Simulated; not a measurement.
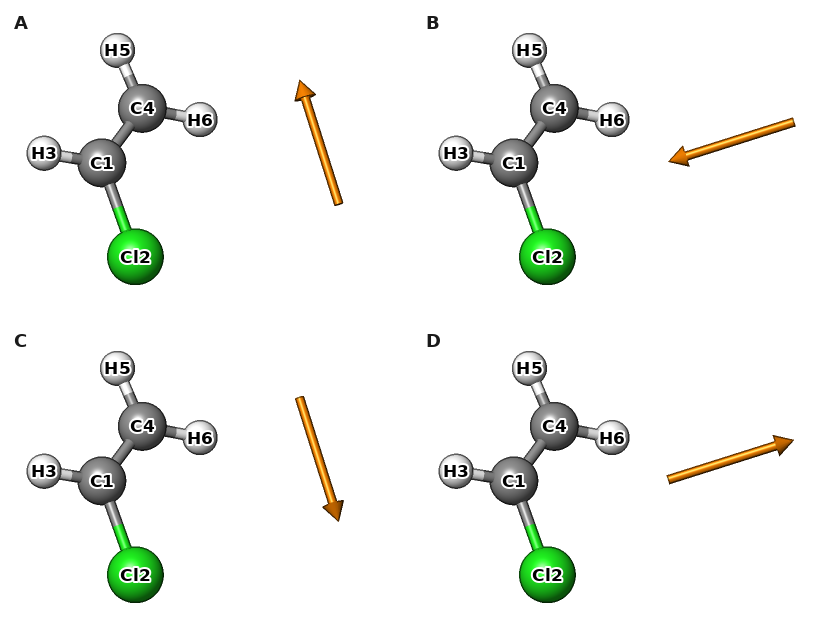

The same molecule four times, each with an arrow. The geometry was computed by an optimisation with PBE0-D4/def2-TZVP. Properties computed with RKS PBE0-D4/def2-TZVP.

> Which arrow points along the dipole moment, from the negative to the positive end?

A. The dipole moment is 1.39 D; it points from the side of Cl2 to the side of H5 (the outermost atoms at the two ends).

Run time: the PBE0-D4/def2-TZVP vibrational analysis behind this (6 atoms in its input) needed 20 s of wall time on 4 threads of Arm Neoverse V1. The host was shared with other jobs. The program was a development build.
